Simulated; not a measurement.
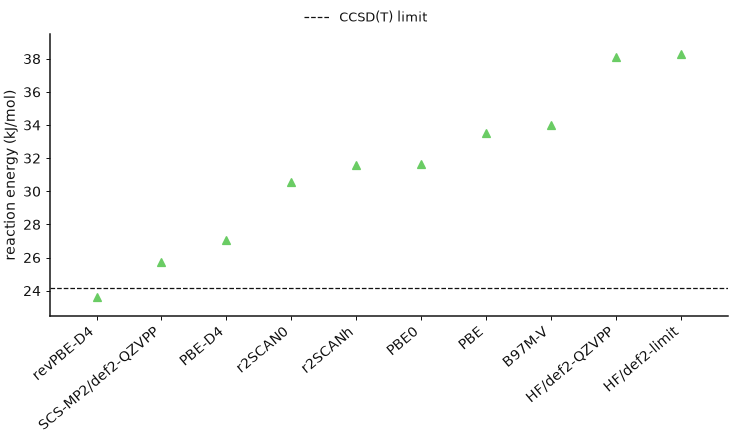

Electronic reaction energy of SiHCl₂F (F[SiH](Cl)Cl) + CH₄O (CO) → CH₄Cl₂OSi (CO[SiH](Cl)Cl) + HF (F) (SMILES in brackets) at several levels (functionals in def2-TZVPP unless a basis is named), isolated molecules at PBE0-D4 triple-zeta geometries, minima by their frequencies, no zero-point or thermal terms. The line is frozen-core CCSD(T) at the basis limit (MP2 extrapolated from triple and quadruple zeta, plus CCSD(T) less MP2 in a smaller set). No dispersion term is added to r2SCAN0, r2SCANh, PBE0 and PBE. The distance of SCS-MP2/def2-QZVPP to the limit includes basis error.

What range do the values span, the line included?

Answer. From 23.6 kJ/mol (revPBE-D4) to 38.3 kJ/mol (HF/def2-limit).

Give the values.

Answer.
```csv
level,kJ/mol,less CCSD(T) limit
revPBE-D4,23.6,−0.5
SCS-MP2/def2-QZVPP,25.8,1.6
PBE-D4,27.1,2.9
r2SCAN0,30.6,6.4
r2SCANh,31.6,7.4
PBE0,31.6,7.4
PBE,33.5,9.3
B97M-V,34.0,9.8
HF/def2-QZVPP,38.1,13.9
HF/def2-limit,38.3,14.1
CCSD(T) limit,24.2,0.0
```

Note: one conformer of each flexible molecule.
